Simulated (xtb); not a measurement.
**One shape, several levels: [C4H8]+ (SMILES [CH2][CH+]CC)**

Wanted: a comparison of 3 runs (GFN2-xTB, GFN0-xTB, GFN1-xTB) of [C4H8]+. 

The calculation is run with xtb 6.7.1.

1 further run of the same task is left out (it didn't finish).

## (1) The system as given

The species is [C4H8]+ (12 atoms), meant as a doublet with charge +1. SMILES: `[CH2][CH+]CC`. The shape is that of a GFN2-xTB optimisation. This is one conformer, not always the lowest.

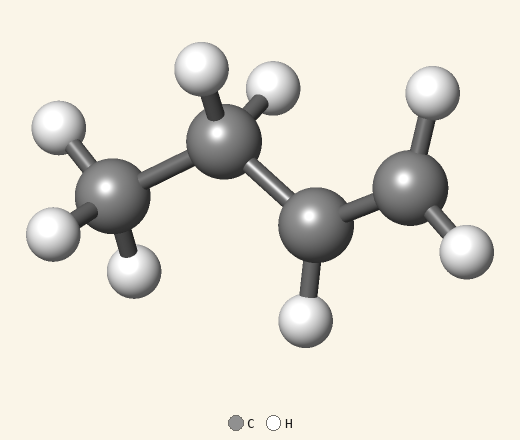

Viewed from a chosen angle; carbon grey, hydrogen white.

## (2) Energy and gradient at GFN2-xTB (run 1)

Contents of mol.coord:

```
$coord
     -3.254958763362      1.681232641296      1.445640485339  c
     -1.289511312922      1.170742025989     -0.112778855118  c
      0.425018302690     -0.971375919841      0.277525178663  c
      2.789405835299     -1.046322457944     -1.273391949079  c
     -4.264129205696      3.452794191349      1.340212664846  h
     -3.881856507945      0.368950128572      2.881529983874  h
     -0.913399122338      2.400953733121     -1.710787957885  h
     -0.748596107009     -2.656501396954     -0.174554002132  h
      0.813224740471     -1.310033738636      2.297169974356  h
      4.149649597066      0.376414546764     -0.620793929201  h
      3.741657726759     -2.861687859566     -1.093603405582  h
      2.433494816987     -0.605146996889     -3.256168188081  h
$end
```

Run with:

```console
$ xtb mol.coord --gfn 2 --chrg 1 --uhf 1 --json --dipole --grad > mol.out
```

The program printed:

```text
* xtb version 6.7.1
[...]
          :  # basis functions                  24          :
[...]
          :  # electrons                        23          :
[...]
          :  Hamiltonian                  GFN2-xTB          :
[...]
          :  net charge                          1          :
          :  unpaired electrons                  1          :
[...]
   *** convergence criteria satisfied after 12 iterations ***
[...]
         ::                     SUMMARY                     ::
         :::::::::::::::::::::::::::::::::::::::::::::::::::::
         :: total energy             -12.094572504500 Eh    ::
         :: gradient norm              0.000652257441 Eh/a0 ::
         :: HOMO-LUMO gap              4.471674098338 eV    ::
         ::.................................................::
         :: SCC energy               -12.306519855339 Eh    ::
         :: -> isotropic ES            0.098076566850 Eh    ::
         :: -> anisotropic ES         -0.017876424090 Eh    ::
         :: -> anisotropic XC          0.014287856172 Eh    ::
         :: -> dispersion             -0.004024847886 Eh    ::
         :: repulsion energy           0.211947350839 Eh    ::
         :: add. restraining           0.000000000000 Eh    ::
         :: total charge               1.000000000012 e     ::
         :::::::::::::::::::::::::::::::::::::::::::::::::::::
[...]
        12        1.0000           -0.6166053             -16.7787 (HOMO)
        13                         -0.4522743             -12.3070 (LUMO)
[...]
     #   Z          covCN         q      C6AA      α(0)
     1   6          2.837    -0.024    28.594     8.763
     2   6          2.886     0.029    27.360     8.575
     3   6          3.805    -0.053    21.530     6.606
     4   6          3.752    -0.128    23.012     6.841
     5   1          0.926     0.149     1.397     1.849
     6   1          0.925     0.136     1.490     1.909
     7   1          0.925     0.132     1.518     1.927
     8   1          0.921     0.212     1.041     1.596
     9   1          0.923     0.156     1.350     1.817
    10   1          0.924     0.154     1.363     1.826
    11   1          0.925     0.117     1.638     2.002
    12   1          0.924     0.120     1.616     1.988
[...]
          | TOTAL ENERGY              -12.094572504500 Eh   |
          | GRADIENT NORM               0.000652257441 Eh/α |
          | HOMO-LUMO GAP               4.471674098338 eV   |
           -------------------------------------------------
[...]
```

Standard error:

```text
normal termination of xtb
```

Run time: 0.026 s. Hardware: 1 thread of Arm Neoverse V1, shared host.

## (3) Energy and forces at GFN0-xTB (run 2)

Contents of mol.xyz:

```xyz
12

C     -1.72245     0.88967     0.76500
C     -0.68238     0.61953    -0.05968
C      0.22491    -0.51403     0.14686
C      1.47609    -0.55369    -0.67385
H     -2.25648     1.82714     0.70921
H     -2.05419     0.19524     1.52484
H     -0.48335     1.27053    -0.90531
H     -0.39614    -1.40576    -0.09237
H      0.43034    -0.69324     1.21561
H      2.19590     0.19919    -0.32851
H      1.98000    -1.51434    -0.57871
H      1.28775    -0.32023    -1.72309
```

Run with:

```console
$ xtb mol.xyz --gfn 0 -c 1 --uhf 1 --grad > mol.out
```

The program printed:

```text
* xtb version 6.7.1
[...]
          :  # basis functions                  32          :
[...]
          :  # electrons                        23          :
[...]
 Zeroth order Hamiltonian       ...        0 min,  0.000 sec ( 14.784%)
[...]
         ::                     SUMMARY                     ::
         :::::::::::::::::::::::::::::::::::::::::::::::::::::
         :: total energy             -11.108646499643 Eh    ::
         :: gradient norm              0.038644825330 Eh/a0 ::
         :: HOMO-LUMO gap              4.515793544958 eV    ::
         ::.................................................::
         :: H0 energy                -12.671948700808 Eh    ::
         :: repulsion energy           0.224598275516 Eh    ::
         :: electrostat energy         1.340753221357 Eh    ::
         :: -> Gsolv                   0.000000000000 Eh    ::
         ::    -> Gsasa                0.000000000000 Eh    ::
         ::    -> Gshift               0.000000000000 Eh    ::
         :: dispersion energy         -0.002049295709 Eh    ::
         :: short-range corr.          0.000000000000 Eh    ::
         :: add. restraining           0.000000000000 Eh    ::
         :: total charge               1.000000000000 e     ::
         :::::::::::::::::::::::::::::::::::::::::::::::::::::
[...]
        12        1.0000           -0.4299296             -11.6990 (HOMO)
        13                         -0.2639773              -7.1832 (LUMO)
[...]
     #   Z          covCN         q      C6AA      α(0)
     1   6          2.837    -0.263    37.079     9.947
     2   6          2.886    -0.039    30.544     9.032
     3   6          3.805    -0.069    24.430     7.122
     4   6          3.752    -0.417    33.254     8.322
     5   1          0.926     0.263     0.828     1.423
     6   1          0.925     0.246     0.891     1.476
     7   1          0.925     0.198     1.110     1.647
     8   1          0.921     0.175     1.234     1.738
     9   1          0.923     0.174     1.239     1.741
    10   1          0.924     0.243     0.904     1.487
    11   1          0.925     0.249     0.881     1.468
    12   1          0.924     0.240     0.917     1.498
[...]
          | TOTAL ENERGY              -11.108646499643 Eh   |
          | GRADIENT NORM               0.038644825330 Eh/α |
          | HOMO-LUMO GAP               4.515793544958 eV   |
           -------------------------------------------------
[...]
```

Standard error:

```text
normal termination of xtb
```

Run time: 0.022 s. Hardware: 1 thread of Arm Neoverse V1, shared host.

## (4) Energy and gradient at GFN1-xTB (run 3)

mol.coord is that of step 2.

Run with:

```console
$ xtb --grad -c 1 -u 1 --gfn 1 --json -- mol.coord | tee mol.out
```

The program printed:

```text
* xtb version 6.7.1
[...]
          :  # basis functions                  32          :
[...]
          :  # electrons                        23          :
[...]
          :  Hamiltonian                  GFN1-xTB          :
[...]
          :  net charge                          1          :
          :  unpaired electrons                  1          :
[...]
   *** convergence criteria satisfied after 11 iterations ***
[...]
         ::                     SUMMARY                     ::
         :::::::::::::::::::::::::::::::::::::::::::::::::::::
         :: total energy             -12.188529607706 Eh    ::
         :: gradient norm              0.015088593885 Eh/a0 ::
         :: HOMO-LUMO gap              4.533035829706 eV    ::
         ::.................................................::
         :: SCC energy               -12.390506047498 Eh    ::
         :: -> electrostatic           0.114984694512 Eh    ::
         :: repulsion energy           0.205259263844 Eh    ::
         :: dispersion energy         -0.003282824052 Eh    ::
         :: halogen bond corr.         0.000000000000 Eh    ::
         :: add. restraining           0.000000000000 Eh    ::
         :: total charge               1.000000000193 e     ::
         :::::::::::::::::::::::::::::::::::::::::::::::::::::
[...]
        12        1.0000           -0.6666502             -18.1405 (HOMO)
        13                         -0.5000642             -13.6074 (LUMO)
[...]
     #   Z sym  total        # sym  WBO       # sym  WBO       # sym  WBO
 ---------------------------------------------------------------------------
     1   6      3.762 --     2      1.608     6      0.966     5      0.959
     2   6      3.892 --     1      1.608     3      1.134     7      0.955
     3   6      3.972 --     2      1.134     4      1.054     9      0.899
                             8      0.798
     4   6      3.983 --     3      1.054    11      0.959    12      0.957
                            10      0.893
     5   1      0.987 --     1      0.959
     6   1      0.989 --     1      0.966
     7   1      0.990 --     2      0.955
     8   1      0.966 --     3      0.798
     9   1      0.987 --     3      0.899
    10   1      0.985 --     4      0.893
    11   1      0.991 --     4      0.959
[...]
          | TOTAL ENERGY              -12.188529607706 Eh   |
          | GRADIENT NORM               0.015088593885 Eh/α |
          | HOMO-LUMO GAP               4.533035829706 eV   |
           -------------------------------------------------
[...]
```

Standard error:

```text
normal termination of xtb
```

It took 0.026 s on 1 thread of Arm Neoverse V1, shared host.

## (5) The series

| run | level | energy (Eh) | HOMO energy (eV) | LUMO energy (eV) | dispersion energy (kJ/mol) | wall time |
| --- | --- | --- | --- | --- | --- | --- |
| 1 | GFN2-xTB | -12.094573 | -16.78 | -12.31 | -10.57 | 0.026 s |
| 2 | GFN0-xTB | -11.108646 | -11.70 | -7.18 | -5.38 | 0.022 s |
| 3 | GFN1-xTB | -12.188530 | -18.14 | -13.61 | -8.62 | 0.026 s |

## (6) What came out

| quantity | value |
| --- | --- |
| run 3: total energy | -12.18853 Eh |
| run 3: HOMO energy (partly filled) | -18.14 eV |
| run 3: LUMO energy | -13.61 eV |
| run 3: dispersion energy | -8.62 kJ/mol |
| run 3: largest force on an atom | 0.452 eV/Å |

**Reading.** Force-field and semi-empirical energies have zeros of their own, so their totals don't compare. All runs together took 0.074 s, the longest 0.026 s.
